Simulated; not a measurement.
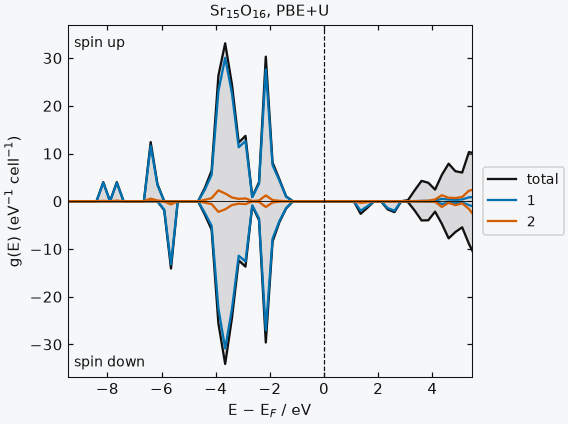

Density of states. Energies are counted from the Fermi level. The partial curves are projected on Löwdin-orthogonalised atomic shells; they sum to less than the total at higher energies, where shells without a projector contribute. Spin-down states are drawn negative.

System: Sr15O16 (defect cell), 31 atoms in the cell.

Level of theory: DFT with PBE, PAW plane waves, Ueff = 7.62 eV on O p, spin-polarised, 3×3×3 k mesh, 420 eV cutoff.

Assign each number in the legend. The candidates: O, Sr.

Answer. 1 is O; 2 is Sr.

Is there a gap at the Fermi level, and how wide?

Answer. There is a gap; over the k points computed it is 2.91 eV.

The atoms aren't at rest in this cell (largest force 1.9 eV/Å), so the relaxed material can differ.

Timing: the run behind this (31 atoms in its input) needed 57 s on 4 threads (processor not recorded). The program was a development build.
